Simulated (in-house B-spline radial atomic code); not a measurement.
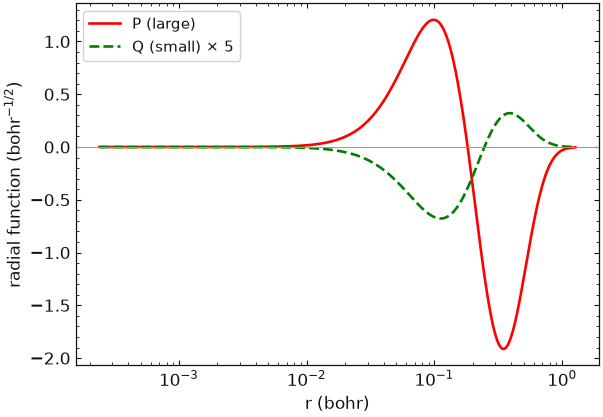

System: the Po⁴²⁺ ion, configuration [Kr] 4d6 (open shells shared over both j by 2j + 1). Computed with an in-house B-spline radial code: Dirac-Hartree-Fock, average of configuration, Fermi nucleus, basis-set limit.

The plot shows the large and small radial components of the 4d5/2 spinor.

Describe it and give its main numbers.

The spinor has κ = −3: the large component has l = 2 and 1 radial node (r = 0.182 bohr), the small one has l = 3. The small component carries 0.28 % of the norm; ⟨r⟩ = 0.360 bohr and the eigenvalue is −2117 eV.

A run of the calculation behind this needed 0.71 s on one thread (processor not recorded).
